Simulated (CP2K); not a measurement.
# 2-aminooxazole: bond lengths and angles

2-aminooxazole (C₃H₄N₂O), its geometry optimised with PBE in CP2K. Hydrogen atoms carry no label.

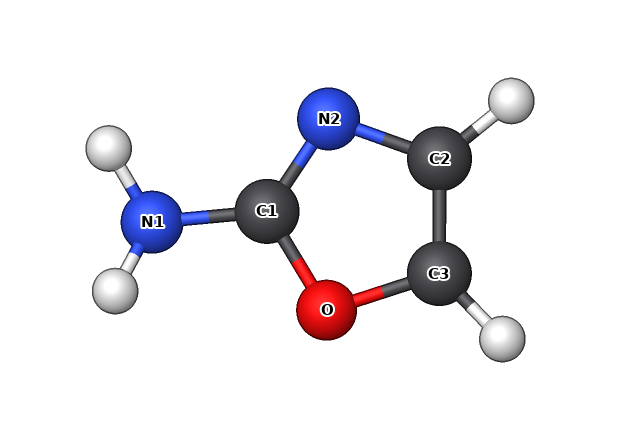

All atoms other than hydrogen lie in one plane, to within 0.03 Å. Among the bonds without hydrogen the shortest is a C–N bond with 1.307 Å, the longest a C–O bond with 1.398 Å.

| bond | length (Å) |
| --- | --- |
| N1–C1 | 1.374 |
| C1–N2 | 1.307 |
| C1–O | 1.369 |
| N2–C2 | 1.398 |
| C2–C3 | 1.357 |
| C3–O | 1.398 |

| angle | degrees |
| --- | --- |
| N1–C1–N2 | 128.2 |
| N1–C1–O | 116.5 |
| N2–C1–O | 115.2 |
| C1–N2–C2 | 103.6 |
| N2–C2–C3 | 110.2 |
| C2–C3–O | 107.5 |
| C1–O–C3 | 103.5 |

Cost of the run (CP2K, relaxation, PBE, C3H4N2O, 10 atoms, basis TZV2P-MOLOPT): 3.4 min of wall time on 2 threads of Arm Neoverse V1, shared host.
